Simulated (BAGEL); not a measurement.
# C2H4AlCl (SMILES C=[CH][AlH][Cl]), step by step

We compute the energy (HF/6-31G*), then a single-point energy (NEVPT2(2,2)/6-31G*) of C2H4AlCl. 

The results are computed with BAGEL 1.2.2.

2 further runs of the same task are left out: 2 set aside as unsound or not needed.

## Step 1: The structure to begin with

C2H4AlCl: 8 atoms, total charge 0, spin state singlet. SMILES: `C=[CH][AlH][Cl]`. One bond was lengthened or shortened from a relaxed shape.

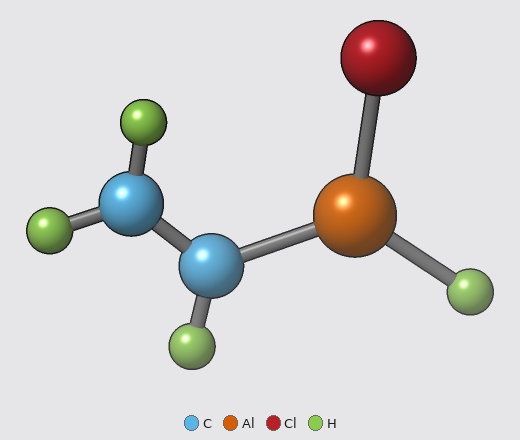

Viewed from a chosen angle; carbon blue, aluminium orange, chlorine red, hydrogen green.

## Step 2: The energy at HF/6-31G(d) (density fitting with svp-jkfit, spherical functions) (run 1)

Input file calc.json:

```json
{ "bagel": [

{
  "title": "molecule",
  "basis": "6-31gs.json",
  "df_basis": "svp-jkfit",
  "geometry": [
    { "atom": "C", "xyz": [    -0.93873090,     2.76505482,    -0.79359993 ] },
    { "atom": "C", "xyz": [     0.60347459,     1.20621974,     0.45532006 ] },
    { "atom": "Al", "xyz": [     0.27088279,    -2.41487346,     0.19529375 ] },
    { "atom": "Cl", "xyz": [    -2.64647640,    -3.77320859,    -2.13965185 ] },
    { "atom": "H", "xyz": [    -2.44238598,     2.05924212,    -2.00378054 ] },
    { "atom": "H", "xyz": [    -0.78056082,     4.81200616,    -0.67265746 ] },
    { "atom": "H", "xyz": [     2.06083138,     2.07001356,     1.62789512 ] },
    { "atom": "H", "xyz": [     2.24461669,    -4.72393737,     1.77936612 ] }
  ]
},

{
  "title": "hf"
},

{
  "title": "print",
  "file": "orbitals.molden",
  "orbitals": true
}

]}
```

The basis set 6-31G* is read from a file made from the Basis Set Exchange's data (not shown).

On the command line:

```sh
$ BAGEL_NUM_THREADS=1 BAGEL calc.json > calc.out
```

Standard output:

```text
* using 1 threads per process

  ===============================================================
  ===============================================================

  *** Geometry ***

  { "atom" : "C", "xyz" : [     -0.938731,      2.765055,     -0.793600 ] },
  { "atom" : "C", "xyz" : [      0.603475,      1.206220,      0.455320 ] },
  { "atom" : "Al", "xyz" : [      0.270883,     -2.414873,      0.195294 ] },
  { "atom" : "Cl", "xyz" : [     -2.646476,     -3.773209,     -2.139652 ] },
  { "atom" : "H", "xyz" : [     -2.442386,      2.059242,     -2.003781 ] },
  { "atom" : "H", "xyz" : [     -0.780561,      4.812006,     -0.672657 ] },
  { "atom" : "H", "xyz" : [      2.060831,      2.070014,      1.627895 ] },
  { "atom" : "H", "xyz" : [      2.244617,     -4.723937,      1.779366 ] },

  Number of auxiliary basis functions:      478

  Since a DF basis is specified, we compute 2- and 3-index integrals:
    o Being stored without compression. Storage requirement is 0.020 GB

  Number of basis functions:       72
  Number of electrons      :       46

    * METHOD: MOLECULE                             0.22

  *** RHF ***

  === Nuclear Repulsion ===
   172.1077166584

      * DIIS with orbital gradients will be used.

  === RHF iteration (6-31gs.json) ===
      0       -779.39048339          0.01324028           0.05
      1       -779.47241621          0.00483643           0.05
      2       -779.48320530          0.00129116           0.05
      3       -779.48415065          0.00019631           0.05
      4       -779.48417630          0.00007669           0.05
      5       -779.48417981          0.00001686           0.05
      6       -779.48418007          0.00000728           0.05
      7       -779.48418012          0.00000227           0.05
      8       -779.48418013          0.00000058           0.05
      9       -779.48418013          0.00000022           0.05
     10       -779.48418013          0.00000009           0.05
     11       -779.48418013          0.00000003           0.06
     12       -779.48418013          0.00000001           0.05
     13       -779.48418013          0.00000000           0.05
    * SCF iteration converged.

    * Permanent dipole moment:
           (   -0.331670,    -0.836424,    -0.263633) a.u.

    * METHOD: HF                                   0.85

    * METHOD: PRINT                                0.01

  ===============================================================
```

It took 1.3 s on 1 thread of Intel Xeon Platinum 8488C (Sapphire Rapids), shared host; peak memory 0.15 GiB.

## Step 3: A single-point energy at NEVPT2(2,2)/6-31G(d) (density fitting with svp-jkfit, spherical functions) (run 2)

Input file calc.json:

```json
{ "bagel" : [

{
  "title" : "molecule",
  "basis" : "6-31gs.json",
  "df_basis" : "svp-jkfit",
  "angstrom" : false,
  "geometry" : [
    { "atom" : "C", "xyz" : [ -0.93873090,  2.76505482, -0.79359993 ] },
    { "atom" : "C", "xyz" : [  0.60347459,  1.20621974,  0.45532006 ] },
    { "atom" : "Al", "xyz" : [  0.27088279, -2.41487346,  0.19529375 ] },
    { "atom" : "Cl", "xyz" : [ -2.64647640, -3.77320859, -2.13965185 ] },
    { "atom" : "H", "xyz" : [ -2.44238598,  2.05924212, -2.00378054 ] },
    { "atom" : "H", "xyz" : [ -0.78056082,  4.81200616, -0.67265746 ] },
    { "atom" : "H", "xyz" : [  2.06083138,  2.07001356,  1.62789512 ] },
    { "atom" : "H", "xyz" : [  2.24461669, -4.72393737,  1.77936612 ] }
  ]
},
{ "title" : "hf" },
{ "title" : "nevpt2", "nstate" : 1, "nact" : 2, "nclosed" : 22, "active" : [22, 28], "maxiter" : 200, "natocc" : true, "ncore" : 12 },
{ "title" : "print", "file" : "orbitals.molden", "orbitals" : true }

]}
```

The basis set 6-31G* is read from a file made from the Basis Set Exchange's data (not shown).

On the command line:

```sh
$ BAGEL_NUM_THREADS=1 BAGEL calc.json > calc.out
```

Standard output:

```text
* using 1 threads per process

  ===============================================================
  ===============================================================

  *** Geometry ***

  { "atom" : "C", "xyz" : [     -0.938731,      2.765055,     -0.793600 ] },
  { "atom" : "C", "xyz" : [      0.603475,      1.206220,      0.455320 ] },
  { "atom" : "Al", "xyz" : [      0.270883,     -2.414873,      0.195294 ] },
  { "atom" : "Cl", "xyz" : [     -2.646476,     -3.773209,     -2.139652 ] },
  { "atom" : "H", "xyz" : [     -2.442386,      2.059242,     -2.003781 ] },
  { "atom" : "H", "xyz" : [     -0.780561,      4.812006,     -0.672657 ] },
  { "atom" : "H", "xyz" : [      2.060831,      2.070014,      1.627895 ] },
  { "atom" : "H", "xyz" : [      2.244617,     -4.723937,      1.779366 ] },

  Number of auxiliary basis functions:      478

  Since a DF basis is specified, we compute 2- and 3-index integrals:
    o Being stored without compression. Storage requirement is 0.020 GB

  Number of basis functions:       72
  Number of electrons      :       46

    * METHOD: MOLECULE                             0.22

  *** RHF ***

  === Nuclear Repulsion ===
   172.1077166584

      * DIIS with orbital gradients will be used.

  === RHF iteration (6-31gs.json) ===
      0       -779.39048339          0.01324028           0.05
      1       -779.47241621          0.00483643           0.05
      2       -779.48320530          0.00129116           0.05
      3       -779.48415065          0.00019631           0.05
      4       -779.48417630          0.00007669           0.05
      5       -779.48417981          0.00001686           0.05
      6       -779.48418007          0.00000728           0.05
      7       -779.48418012          0.00000227           0.05
      8       -779.48418013          0.00000058           0.05
      9       -779.48418013          0.00000022           0.05
     10       -779.48418013          0.00000009           0.05
     11       -779.48418013          0.00000003           0.05
     12       -779.48418013          0.00000001           0.05
     13       -779.48418013          0.00000000           0.05
    * SCF iteration converged.

    * Permanent dipole moment:
           (   -0.331670,    -0.836424,    -0.263633) a.u.

    * METHOD: HF                                   0.85

    * freezing 12 orbitals
  ---------------------------
      CASSCF calculation
  ---------------------------

    ==== Active orbitals : =====
         Orbital 22
         Orbital 28
    ============================

    * nstate   :      1
    * nclosed  :     22
    * nact     :      2
    * nvirt    :     48
  === CASSCF iteration (6-31gs.json) ===

    * Using the second-order algorithm

      0  0      -779.48449403     1.02e-04      0.02

      1  0      -779.49097441     8.55e-04      0.22

      2  0      -779.49926108     9.33e-04      0.24

      3  0      -779.50161491     2.45e-04      0.27

      4  0      -779.50173082     1.20e-04      0.26

      5  0      -779.50173783     4.05e-05      0.29

      6  0      -779.50173836     1.22e-05      0.28

      7  0      -779.50173840     3.56e-06      0.28

      8  0      -779.50173841     1.02e-06      0.28

      9  0      -779.50173841     2.91e-07      0.29

     10  0      -779.50173841     8.29e-08      0.27

     11  0      -779.50173841     2.36e-08      0.26

     12  0      -779.50173841     6.73e-09      0.21

    * Second-order optimization converged. *

     guess   0:   closed 1.                   open ..

  === FCI iteration ===

      0  0      -779.48384644     6.68e-02      0.00
      1  0      -779.50173051     1.11e-03      0.00
      2  0 *    -779.50173841     1.22e-16      0.00

     * ci vector, state   0, <S^2> = 0.0000
       2.     0.9911512053
       .2    -0.1327376666

  === DF-NEVPT2 calculation ===

    * 3-index integral transformation done
    * assembly done

      NEVPT2 correlation energy:   -0.4092429039      0.09

          (+0)     -0.3911396900
          (+0)'    -0.0016214160
          (+1)     -0.0055781723
          (+1)'    -0.0000000000
          (+2)     -0.0000969463
          (-1)     -0.0075482569
          (-1)'     0.0000000000
          (-2)     -0.0032584224

      NEVPT2 total energy:       -779.9109813123

    * METHOD: NEVPT2                               3.48

    * METHOD: PRINT                                0.01

  ===============================================================
```

Wall time 4.8 s (1 thread of Intel Xeon Platinum 8488C (Sapphire Rapids), shared host); peak memory 0.15 GiB.

## Step 4: Results

```
                               quantity          value
         run 1, HF/6-31G*: total energy  -779.48418 Eh
        run 1, HF/6-31G*: dipole moment         2.38 D
          run 1, HF/6-31G*: HOMO energy      -10.60 eV
          run 1, HF/6-31G*: LUMO energy        1.30 eV
        run 1, HF/6-31G*: HOMO–LUMO gap       11.90 eV
run 2, NEVPT2(2,2)/6-31G*: total energy  -779.91098 Eh
```
